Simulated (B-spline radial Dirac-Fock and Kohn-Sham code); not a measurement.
Neutral Es, O2 (5p1/2) edge at 352.6 eV (a computed orbital energy). Level of theory: first Born approximation, a Dirac–Hartree–Slater potential with a Latter tail, continuum alone (no white lines); calculated with a radial B-spline solver.

Predict the main features of the following plot. The generalised oscillator strength of one subshell against momentum transfer, at the energies in the key.

At 300 eV above the edge the optical limit (small q) is 0.199 keV⁻¹; the strength rises to 2.23 keV⁻¹ at q ≈ 5.8 bohr⁻¹ (the Bethe ridge) and has dropped to half near q ≈ 8.2 bohr⁻¹. At 50 eV above the edge the optical limit is 0.706 keV⁻¹.

The result:

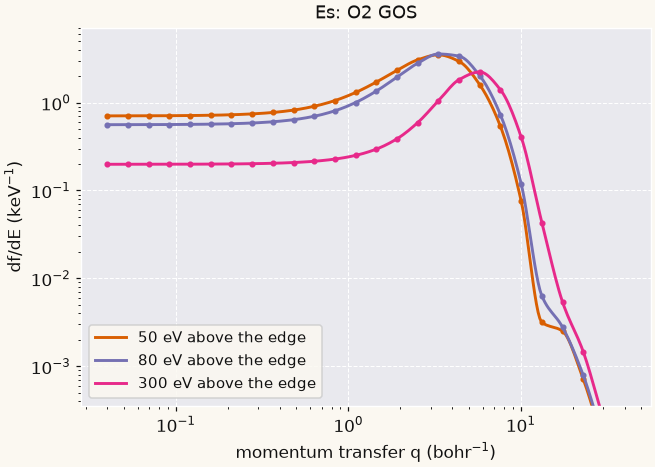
